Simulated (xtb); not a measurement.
BSiH3S2O: frequency calculation

System: BSiH3S2O, SMILES OB[SiH]1SS1.
Method: GFN1-xTB (xtb 6.7.1).

The geometry was optimised with GFN1-xTB.

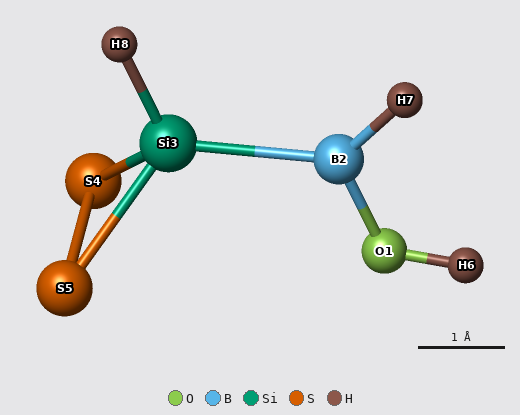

The structure as given in the input (ball-and-stick view, seen at a tilt; atoms are numbered from 1 in the order of the input). Bond lengths as drawn: B–H 1.21 Å, B–O 1.36 Å, B–Si 2.01 Å, H–O 0.96 Å, H–Si 1.46 Å, S–S 2.23 Å and S–Si 2.08 Å.

## The input (mol.coord)
```
$coord
     -0.217450785161      3.124170818276      1.081301288511  o
      1.009737360171      0.893538100768      1.482641322859  b
     -0.085623490707     -1.877216137681     -0.862149749838  si
     -3.848483944584     -2.194803510185     -1.923646708563  s
     -0.810635815681     -1.087631871028     -4.635762745364  s
      0.191656023560      4.560060316812      2.117438122643  h
      2.573882570785      0.857689996184      3.157656765205  h
      1.186936978877     -4.275826610407     -0.417459398191  h
$end
```

## File xtb.inp
```
$symmetry
   desy=0.0001
$end
```

Launch command:
```bash
xtb mol.coord --gfn 1 -u 0 --hess -I xtb.inp > run.log
```

## Log
```
* xtb version 6.7.1
   ID    Z sym.   atoms
    1    8 o      1
    2    5 b      2
    3   14 si     3
    4   16 s      4, 5
    5    1 h      6-8

           -------------------------------------------------
          |                Calculation Setup                |
           -------------------------------------------------

          program call               : xtb mol.coord --gfn 1 -u 0 --hess -I xtb.inp
          coordinate file            : mol.coord
          omp threads                :                     1

           -------------------------------------------------
          |                 G F N 1 - x T B                 |
           -------------------------------------------------

      * Hamiltonian:
        H0-scaling (s, p, d)           1.850000    2.250000    2.000000
        zeta-weighting                 0.000000
      * Dispersion:
        s8                             2.400000
        a1                             0.630000
        a2                             5.000000
        s9                             0.000000
      * Repulsion:
        kExp                           1.500000
        rExp                           1.000000
      * Coulomb:
        alpha                          2.000000
        third order                    atomic
        anisotropic                    false
      * Halogen bond correction:
        rad-scale                      1.300000
        damping                        0.440000

          ...................................................
          :                      SETUP                      :
          :.................................................:
          :  # basis functions                  44          :
          :  # atomic orbitals                  41          :
          :  # shells                           19          :
          :  # electrons                        28          :
          :  # halogen bonds                     0          :
          :  max. iterations                   250          :
          :  Hamiltonian                  GFN1-xTB          :
          :  restarted?                      false          :
          :  GBSA solvation                  false          :
          :  PC potential                    false          :
          :  electronic temp.          300.0000000     K    :
          :  accuracy                    1.0000000          :
          :  -> integral cutoff          0.2500000E+02      :
          :  -> integral neglect         0.1000000E-07      :
          :  -> SCF convergence          0.1000000E-05 Eh   :
          :  -> wf. convergence          0.2000000E-04 e    :
          :  Broyden damping             0.4000000          :
          :  net charge                          0          :
          :  unpaired electrons                  0          :
          ...................................................

 iter      E             dE          RMSdq      gap      omega  full diag
   1    -17.1151861 -0.171152E+02  0.694E+00    3.20       0.0  T
   2    -17.1410202 -0.258340E-01  0.399E+00    3.15       1.0  T
   3    -17.1402547  0.765496E-03  0.967E-01    2.78       1.0  T
   4    -17.1421612 -0.190651E-02  0.353E-01    3.12       1.0  T
   5    -17.1437843 -0.162309E-02  0.876E-02    3.08       1.0  T
   6    -17.1437946 -0.103044E-04  0.826E-02    3.05       1.0  T
   7    -17.1438294 -0.348685E-04  0.283E-02    3.07       1.2  T
   8    -17.1438336 -0.416693E-05  0.122E-02    3.07       2.9  T
   9    -17.1438345 -0.921536E-06  0.103E-03    3.07      34.5  T
  10    -17.1438345 -0.747819E-08  0.125E-04    3.07     283.0  T
  11    -17.1438345 -0.128111E-10  0.736E-05    3.07     480.3  T

   *** convergence criteria satisfied after 11 iterations ***

         #    Occupation            Energy/Eh            Energy/eV
      -------------------------------------------------------------
         1        2.0000           -0.8614414             -23.4410
       ...           ...                  ...                  ...
         8        2.0000           -0.4888661             -13.3027
         9        2.0000           -0.4821312             -13.1195
        10        2.0000           -0.4654052             -12.6643
        11        2.0000           -0.4478785             -12.1874
        12        2.0000           -0.4237067             -11.5296
        13        2.0000           -0.4067158             -11.0673
        14        2.0000           -0.3900125             -10.6128 (HOMO)
        15                         -0.2773393              -7.5468 (LUMO)
        16                         -0.2695028              -7.3335
        17                         -0.1526406              -4.1536
        18                         -0.1359300              -3.6988
        19                         -0.1167412              -3.1767
       ...                                ...                  ...
        41                          1.5469699              42.0952
      -------------------------------------------------------------
                  HL-Gap            0.1126732 Eh            3.0660 eV
             Fermi-level           -0.3336759 Eh           -9.0798 eV

 SCC (total)                   0 d,  0 h,  0 min,  0.117 sec
 SCC setup                      ...        0 min,  0.000 sec (  0.136%)
 Dispersion                     ...        0 min,  0.000 sec (  0.047%)
 classical contributions        ...        0 min,  0.000 sec (  0.021%)
 integral evaluation            ...        0 min,  0.028 sec ( 23.930%)
 iterations                     ...        0 min,  0.031 sec ( 26.574%)
 molecular gradient             ...        0 min,  0.058 sec ( 48.999%)
 printout                       ...        0 min,  0.000 sec (  0.270%)

         :::::::::::::::::::::::::::::::::::::::::::::::::::::
         ::                     SUMMARY                     ::
         :::::::::::::::::::::::::::::::::::::::::::::::::::::
         :: total energy             -17.045224379327 Eh    ::
         :: gradient norm              0.000052369815 Eh/a0 ::
         :: HOMO-LUMO gap              3.065994965760 eV    ::
         ::.................................................::
         :: SCC energy               -17.143834528327 Eh    ::
         :: -> electrostatic           0.039663667487 Eh    ::
         :: repulsion energy           0.102096036463 Eh    ::
         :: dispersion energy         -0.003485887463 Eh    ::
         :: halogen bond corr.         0.000000000000 Eh    ::
         :: add. restraining           0.000000000000 Eh    ::
         :: total charge              -0.000000000000 e     ::
         :::::::::::::::::::::::::::::::::::::::::::::::::::::

           -------------------------------------------------
          |                Numerical Hessian                |
           -------------------------------------------------
step length          :   0.00500
SCC accuracy         :   0.30000
Hessian scale factor :   1.00000
frozen atoms in %    :   0.00000    0
RMS gradient         :   0.00005
estimated CPU  time      0.02 min

writing file <hessian>.

 projected vibrational frequencies (cm⁻¹)
eigval :       -0.00     0.00     0.00     0.00     0.00     0.00
eigval :       29.47    84.97   112.75   295.01   386.68   492.50
eigval :      541.44   572.34   597.61   717.17   773.92   782.23
eigval :      902.83  1157.80  1250.34  2164.24  2376.02  3663.33
           -------------------------------------------------
          |                Property Printout                |
           -------------------------------------------------

    * Orbital Energies and Occupations

         #    Occupation            Energy/Eh            Energy/eV
      -------------------------------------------------------------
         1        2.0000           -0.8614410             -23.4410
         2        2.0000           -0.8397591             -22.8510
         3        2.0000           -0.7831409             -21.3103
         4        2.0000           -0.6467639             -17.5993
         5        2.0000           -0.5869811             -15.9726
         6        2.0000           -0.5823704             -15.8471
         7        2.0000           -0.5503849             -14.9767
         8        2.0000           -0.4888665             -13.3027
         9        2.0000           -0.4821311             -13.1195
        10        2.0000           -0.4654049             -12.6643
        11        2.0000           -0.4478783             -12.1874
        12        2.0000           -0.4237064             -11.5296
        13        2.0000           -0.4067163             -11.0673
        14        2.0000           -0.3900122             -10.6128 (HOMO)
        15                         -0.2773396              -7.5468 (LUMO)
        16                         -0.2695029              -7.3335
        17                         -0.1526408              -4.1536
        18                         -0.1359300              -3.6988
        19                         -0.1167413              -3.1767
        20                         -0.1125023              -3.0613
        21                         -0.0829029              -2.2559
        22                         -0.0621696              -1.6917
        23                         -0.0467005              -1.2708
        24                         -0.0371199              -1.0101
        25                         -0.0296441              -0.8067
       ...                                ...                  ...
        41                          1.5469700              42.0952
      -------------------------------------------------------------
                  HL-Gap            0.1126726 Eh            3.0660 eV
             Fermi-level           -0.3336759 Eh           -9.0798 eV

  Mulliken/CM5 charges         n(s)   n(p)   n(d)
     1o    -0.53469 -0.67897   1.678  4.857  0.000
     2b     0.32966  0.16550   0.969  1.701  0.000
     3si    0.23505  0.11145   1.227  1.704  0.834
     4s    -0.09202 -0.06313   1.918  4.174  0.000
     5s    -0.09231 -0.06343   1.918  4.175  0.000
     6h     0.34962  0.52940   0.650  0.000  0.000
     7h    -0.12019 -0.01483   1.120  0.000  0.000
     8h    -0.07512  0.01400   1.075  0.000  0.000

Wiberg/Mayer (AO) data.
largest (>0.10) Wiberg bond orders for each atom

 ---------------------------------------------------------------------------
     #   Z sym  total        # sym  WBO       # sym  WBO       # sym  WBO
 ---------------------------------------------------------------------------
     1   8 o    2.151 --     2 b    1.212     6 h    0.859
     2   5 b    3.171 --     1 o    1.212     3 si   0.930     7 h    0.919
     3  14 si   4.642 --     4 s    1.351     5 s    1.351     2 b    0.930
                             8 h    0.919
     4  16 s    2.293 --     3 si   1.351     5 s    0.880
     5  16 s    2.293 --     3 si   1.351     4 s    0.880
     6   1 h    0.893 --     1 o    0.859
     7   1 h    0.987 --     2 b    0.919
     8   1 h    0.992 --     3 si   0.919
 ---------------------------------------------------------------------------

Topologies differ in total number of bonds
Writing topology from bond orders to xtbtopo.mol

 dipole moment from electron density (au)
     X       Y       Z
   0.9134   0.6639   1.2891  total (Debye):    4.356

           -------------------------------------------------
          |               Frequency Printout                |
           -------------------------------------------------
 projected vibrational frequencies (cm⁻¹)
eigval :       -0.00     0.00     0.00     0.00     0.00     0.00
eigval :       29.47    84.97   112.75   295.01   386.68   492.50
eigval :      541.44   572.34   597.61   717.17   773.92   782.23
eigval :      902.83  1157.80  1250.34  2164.24  2376.02  3663.33
 reduced masses (amu)
   1: 20.60   2: 22.16   3: 24.26   4: 27.19   5: 27.41   6: 26.69   7: 14.63   8: 20.29
   9: 22.07  10: 19.40  11: 30.54  12:  7.82  13: 25.83  14: 16.49  15:  3.49  16: 14.08
  17: 14.49  18:  4.11  19:  2.00  20:  6.72  21: 10.40  22:  1.87  23:  1.74  24:  1.88
Molecule has no symmetry elements
It seems to be the C1 point group
 IR intensities (km·mol⁻¹)
   1:  1.77   2:  1.56   3:  0.78   4:  0.11   5:  0.43   6:  0.71   7:  1.83   8:  0.84
   9:  0.58  10: 91.89  11: 13.44  12: 21.66  13: 51.14  14:  0.99  15:235.67  16: 17.68
  17:360.24  18:140.79  19:117.83  20:151.80  21:195.35  22:303.22  23:298.12  24: 55.36
 Raman intensities (Ä⁴*amu⁻¹)
   1:  0.00   2:  0.00   3:  0.00   4:  0.00   5:  0.00   6:  0.00   7:  0.00   8:  0.00
   9:  0.00  10:  0.00  11:  0.00  12:  0.00  13:  0.00  14:  0.00  15:  0.00  16:  0.00
  17:  0.00  18:  0.00  19:  0.00  20:  0.00  21:  0.00  22:  0.00  23:  0.00  24:  0.00
 output can be read by thermo (or use thermo option).
 writing <g98.out> molden fake output.
 recommended (thermochemical) frequency scaling factor: 1.0
           -------------------------------------------------
          |             Thermodynamic Functions             |
           -------------------------------------------------

c1  symmetry found (for desy threshold:  0.10E-03) used in thermo

          ...................................................
          :                      SETUP                      :
          :.................................................:
          :  # frequencies                          18      :
          :  # imaginary freq.                       0      :
          :  linear?                             false      :
          :  only rotor calc.                    false      :
          :  symmetry                               c1      :
          :  rotational number                       1      :
          :  scaling factor                  1.0000000      :
          :  rotor cutoff                   50.0000000 cm⁻¹ :
          :  imag. cutoff                  -20.0000000 cm⁻¹ :
          :.................................................:

    mode    ω/cm⁻¹     T·S(HO)/kcal·mol⁻¹    T·S(FR)/kcal·mol⁻¹   T·S(vib)
   ------------------------------------------------------------------------
       1     29.47    -1.74852 ( 10.77%)    -1.21246 ( 89.23%)    -1.27020
       2     84.97    -1.12481 ( 89.29%)    -0.89922 ( 10.71%)    -1.10066
       3    112.75    -0.96037 ( 96.28%)    -0.81550 (  3.72%)    -0.95497
       4    295.01    -0.43085 ( 99.92%)    -0.53066 (  0.08%)    -0.43093
   ------------------------------------------------------------------------

   temp. (K)  partition function   enthalpy   heat capacity  entropy
                                   cal/mol     cal/K/mol   cal/K/mol   J/K/mol
 298.15  VIB   124.                 2652.675     15.680     16.767
         ROT  0.270E+06              888.752      2.981     27.837
         INT  0.334E+08             3541.428     18.661     44.604
         TR   0.130E+28             1481.254      4.968     40.294
         TOT                        5022.6816    23.6291    84.8973   355.2105

       T/K    H(0)-H(T)+PV         H(T)/Eh          T*S/Eh         G(T)/Eh
   ------------------------------------------------------------------------
    298.15    0.800415E-02    0.465067E-01    0.403375E-01    0.616919E-02
   ------------------------------------------------------------------------

         :::::::::::::::::::::::::::::::::::::::::::::::::::::
         ::                  THERMODYNAMIC                  ::
         :::::::::::::::::::::::::::::::::::::::::::::::::::::
         :: total free energy         -17.039055194055 Eh   ::
         ::.................................................::
         :: total energy              -17.045224379356 Eh   ::
         :: zero point energy           0.038502499901 Eh   ::
         :: G(RRHO) w/o ZPVE           -0.032333314599 Eh   ::
         :: G(RRHO) contrib.            0.006169185302 Eh   ::
         :::::::::::::::::::::::::::::::::::::::::::::::::::::

           -------------------------------------------------
          | TOTAL ENERGY              -17.045224379356 Eh   |
          | TOTAL ENTHALPY            -16.998717726772 Eh   |
          | TOTAL FREE ENERGY         -17.039055194055 Eh   |
          | GRADIENT NORM               0.000051927098 Eh/α |
          | HOMO-LUMO GAP               3.065976722977 eV   |
           -------------------------------------------------

------------------------------------------------------------------------
------------------------------------------------------------------------
 total:
 *  cpu-time:     0 d,  0 h,  0 min,  1.100 sec
 * ratio c/w:     0.818 speedup
 SCF:
 *  cpu-time:     0 d,  0 h,  0 min,  0.030 sec
 * ratio c/w:     0.252 speedup
 analytical hessian:
 *  cpu-time:     0 d,  0 h,  0 min,  1.051 sec
 * ratio c/w:     0.898 speedup
```

## Standard error
```
normal termination of xtb
```

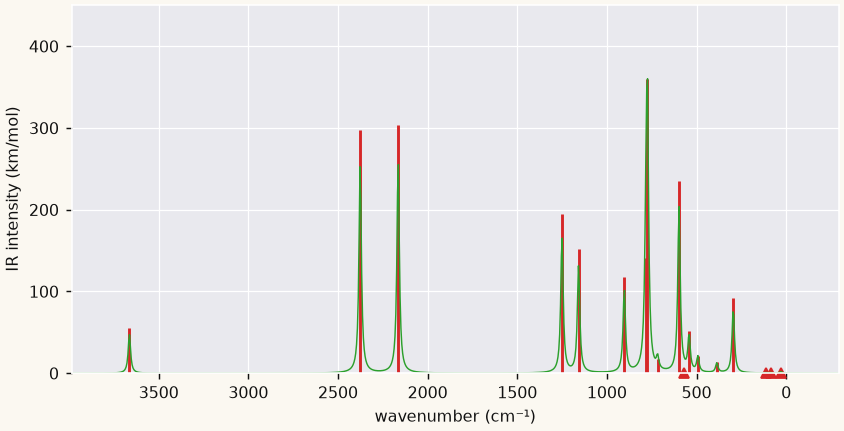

Harmonic infrared spectrum, unscaled: sticks (degenerate modes added up, dark ones marked on the axis) with a Lorentzian envelope of 16 cm⁻¹ full width, scaled to the tallest stick. 18 modes from 29 to 3663 cm⁻¹, none imaginary. The strongest line is at 774 cm⁻¹ (360 km/mol).

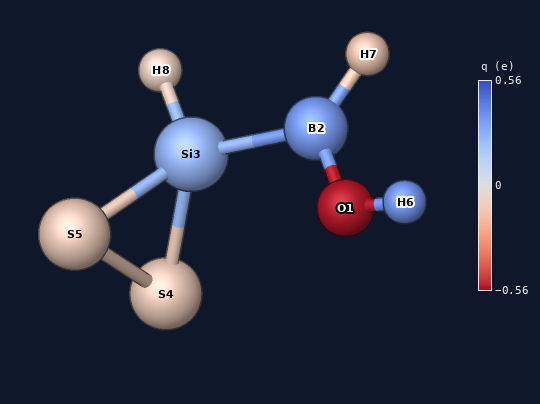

Mulliken charges, as the colour of each atom (ball-and-stick view, seen at a tilt; atoms are numbered from 1 in the order of the input). By element: O −0.53, B +0.33, Si +0.24, S −0.09 and H −0.12 to +0.35 e.

## Summary

```json
{"quantity": "outcome", "value": "converged"}
{"quantity": "electrons treated", "value": "28"}
{"quantity": "total energy", "value": "−17.045224 hartree"}
{"quantity": "dispersion energy", "value": "−0.003486 hartree"}
{"quantity": "basis functions", "value": "44"}
{"quantity": "HOMO", "value": "−10.61 eV"}
{"quantity": "LUMO", "value": "−7.55 eV"}
{"quantity": "zero-point energy", "value": "0.038502 hartree"}
{"quantity": "dipole moment", "value": "4.36 D"}
{"quantity": "wavenumbers, lowest and highest", "value": "29 and 3663 cm⁻¹"}
{"quantity": "hardware", "value": "1 thread of Intel Xeon @ 2.50GHz (Skylake/Cascade Lake), 189 GiB of memory available, shared host"}
{"quantity": "wall time", "value": "1.6 s"}
{"quantity": "peak memory", "value": "0.07 GiB"}
```

## Notes

Settings chosen away from the usual ones: method = gfn1-xtb; task = frequencies; x = {"symmetry_threshold": 0.0001}; geo = {"prev": "A"}.
